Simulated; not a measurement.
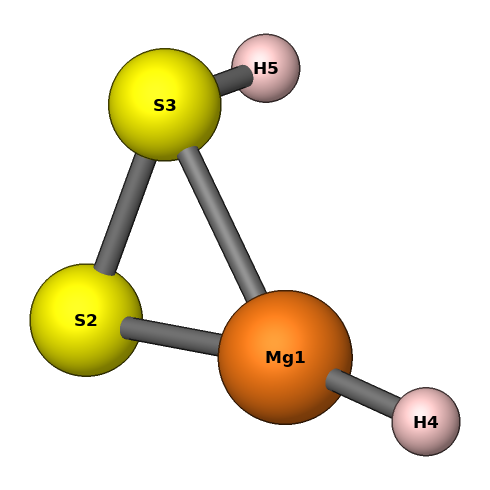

The questions are on Mulliken charges. The computed structure is the end point of a PBE0-D4/def2-TZVP optimisation. No frequency run is at hand to confirm it as a minimum. Properties computed with RKS PBE0-D4/def2-TZVP.

Give the Mulliken charges atom by atom.

```json
{"atom": "Mg1", "value (e)": "0.53"}
{"atom": "S2", "value (e)": "−0.38"}
{"atom": "S3", "value (e)": "−0.20"}
{"atom": "H4", "value (e)": "−0.13"}
{"atom": "H5", "value (e)": "0.18"}
```

Mulliken values depend strongly on the basis set and can even reverse the polarity of a bond.

Time and hardware: the PBE0-D4/def2-TZVP run behind this (5 atoms in its input) needed 12 s of wall time on 2 threads of Arm Neoverse V2. The host was shared, so the time is rough. The program was a development build.
